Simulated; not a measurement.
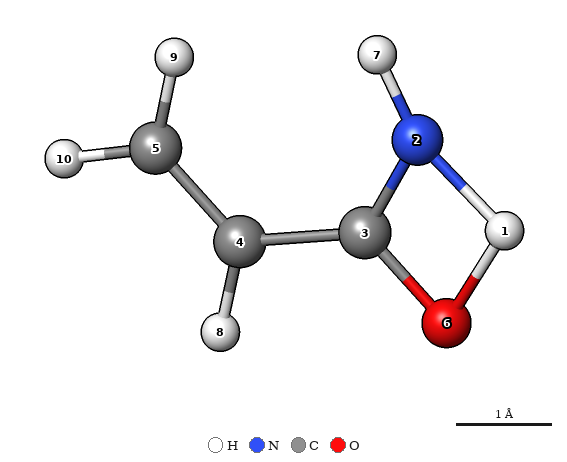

Starting structure of C3H5NO. A ball-and-stick model, seen at a tilt.

The reaction that was planned forms H1–O6 and breaks H1–N2 (atoms numbered from 1 in input order).

Level of theory: RKS PBE0-D4/def2-SVP.

The input:
```yaml
crystal:
  periodic: [false, false, false]
  atoms:
    - {symbol: H, position_ang: [-1.078700, -1.984600, -0.712600]}
    - {symbol: N, position_ang: [-0.679600, -0.819500, -1.199700]}
    - {symbol: C, position_ang: [-0.330200, -0.781500, 0.055200]}
    - {symbol: C, position_ang: [0.346500, 0.261500, 0.817000]}
    - {symbol: C, position_ang: [0.707400, 1.432400, 0.310500]}
    - {symbol: O, position_ang: [-0.700800, -1.897200, 0.569800]}
    - {symbol: H, position_ang: [-0.525100, -0.089500, -1.881800]}
    - {symbol: H, position_ang: [0.535800, 0.007200, 1.850400]}
    - {symbol: H, position_ang: [0.519600, 1.695600, -0.718000]}
    - {symbol: H, position_ang: [1.205000, 2.175700, 0.909200]}
basis:
  gaussian: {orbitals: def2-SVP}
hamiltonian: {xc: pbe0, dispersion: d4}
relax: {f_tol: 0.04, max_steps: 150, escape_saddle: false, constraints: [{distance: [0, 5]}, {distance: [0, 1]}]}
```

Command:
```bash
dft run in.yaml --threads 4 --pin off --events-out ev --progress --plain --max-ram 9574MiB
```

**What does the optimiser find from here?**

After 3 geometry steps the energy has fallen by 0.82 kcal/mol. The largest force component left free by the constraints goes from 0.92 to 0.035 eV/Å. The largest move after the best rigid fit is that of H7, 0.030 Å. By element the largest moves are H 0.030 Å, N 0.019 Å, C 0.016 Å, O 0.016 Å. Among the contacts that change: C3–C4 1.458 → 1.471 Å, C4–H8 1.081 → 1.093 Å, C4–C5 1.326 → 1.335 Å, N2–C3 1.303 → 1.310 Å. Cost: 6 s on 4 threads of Arm Neoverse V1, on a shared host.

History of the run:

| step | E − E(0), kcal/mol | largest force component, eV/Å |
| --- | --- | --- |
| 0 | 0.00 | 0.9187 |
| 1 | -0.76 | 0.4094 |
| 2 | -0.82 | 0.0802 |
| 3 | -0.82 | 0.0347 |

The structure at the end:

```xyz
10

H    -1.0745   -1.9772   -0.6983
N    -0.6863   -0.8221   -1.2170
C    -0.3382   -0.7922    0.0459
C     0.3440    0.2573    0.8177
C     0.7083    1.4388    0.3150
O    -0.6930   -1.8960    0.5834
H    -0.5343   -0.0975   -1.9091
H     0.5365   -0.0003    1.8624
H     0.5221    1.7032   -0.7307
H     1.2152    2.1861    0.9307
```
